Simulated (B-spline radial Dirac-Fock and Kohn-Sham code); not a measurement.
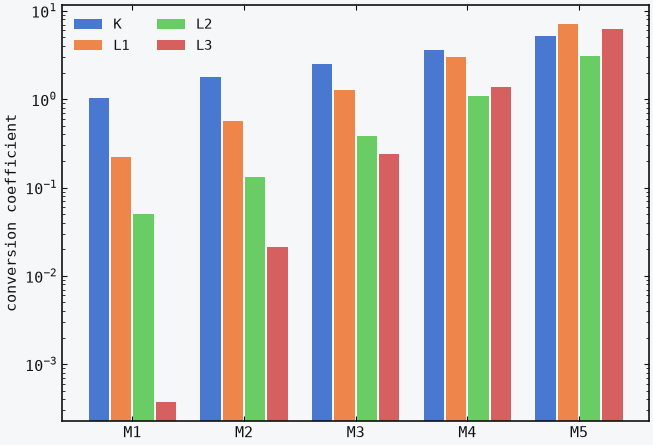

Internal conversion coefficients by shell for magnetic multipoles at a transition energy of 521 keV (K and L shells). System: copernicium (Z = 112). Method: a Dirac–Hartree–Slater potential of the neutral atom, no hole, surface-current nucleus (computed with a B-spline radial code).

**How does the sum of the shells shown change with multipole order?**

From 1.31 for M1 to 21.7 for M5.

**What are the L1 : L2 : L3 ratios for M4?**

2.16 : 0.791 : 1.

**Which of the shells shown converts most for M4?**

K, with α = 3.56 out of 9.00 for those shown.
